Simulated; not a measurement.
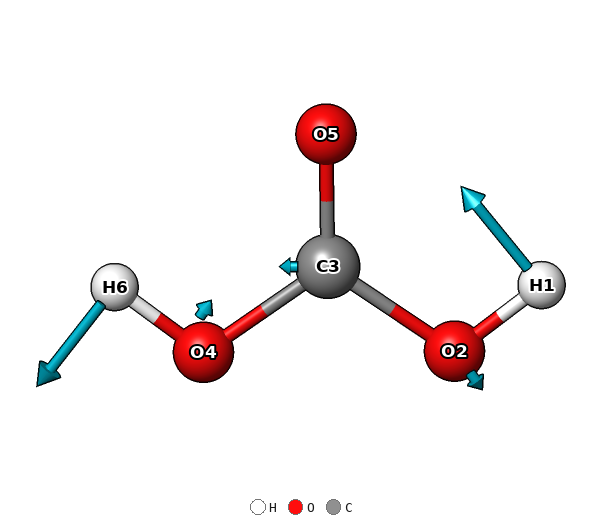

The arrows show one normal mode. Harmonic vibrations computed with RKS PBE0-D4/def2-TZVP at a stationary point of the same level.

Question: At what wavenumber does it lie?

Answer: 1171 cm⁻¹; it is mode 7 of 12 counted from the lowest.

Run time: the PBE0-D4/def2-TZVP vibrational analysis behind this (6 atoms in its input) took 19 s on 4 threads of Arm Neoverse V2. The host was shared, and the program was a development build.
